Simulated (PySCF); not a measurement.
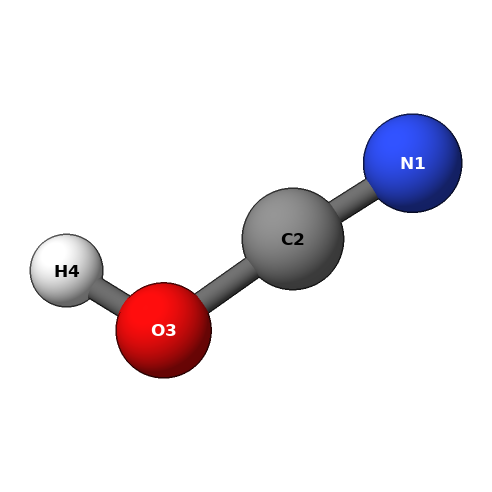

The computed structure is the end point of a PBE0-D3(BJ)/def2-TZVP optimisation. No frequency run is at hand to confirm it as a minimum. Method: GIAO WP04/pcSseg-2 NMR shielding, non-relativistic, IEF-PCM chloroform (PySCF 2.14.0). Principal shieldings σ11 ≤ σ22 ≤ σ33, span Ω = σ33 − σ11, skew κ = 3(σiso − σ22)/Ω.

Give the shielding tensors of the O atoms.

| atom | σ11 | σ22 | σ33 | σiso | Ω | κ |
| --- | --- | --- | --- | --- | --- | --- |
| O3 | 218.1 | 239.0 | 367.5 | 274.9 | 149.5 | 0.72 |

Shieldings and span in ppm.

Time and hardware: the WP04/pcSseg-2 NMR shielding run behind this (4 atoms in its input) took 2.1 s (wall time) on one thread of Intel Xeon 6975P-C, with a peak memory of 0.53 GiB. The host was shared with other jobs, which can slow a run.
